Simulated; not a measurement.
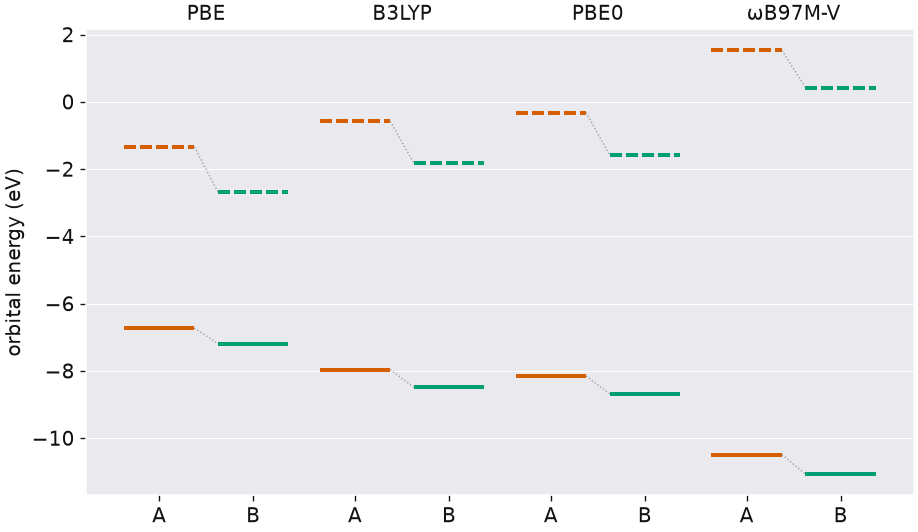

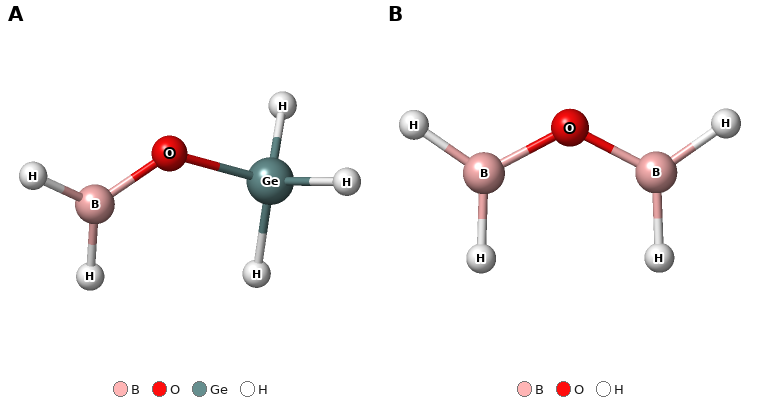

One change: A, BGeH₅O (SMILES B[O][GeH3]), becomes B, B₂H₄O (SMILES BOB). GeH₃ on O is replaced by BH₂. HOMO (solid) and LUMO (dashed) computed in def2-TZVPP at PBE0-D4/def2-TZVP geometries, both minima by their frequencies, gas phase. Empty levels above zero depend strongly on the basis.

### What does the change do to HOMO and LUMO?

PBE: the HOMO falls by 0.47 eV, the LUMO falls by 1.34 eV, and the separation goes from 5.39 to 4.51 eV. B3LYP: the HOMO falls by 0.52 eV, the LUMO falls by 1.25 eV, and the separation goes from 7.39 to 6.66 eV. PBE0: the HOMO falls by 0.53 eV, the LUMO falls by 1.26 eV, and the separation goes from 7.83 to 7.11 eV. ωB97M-V: the HOMO falls by 0.58 eV, the LUMO falls by 1.11 eV, and the separation goes from 12.02 to 11.49 eV.

### Do the functionals agree on the effect?

They agree on the direction for both levels; the HOMO shift lies between −0.58 and −0.47 eV and the LUMO shift between −1.34 and −1.11 eV, while the separations themselves differ by up to 7.0 eV between functionals.
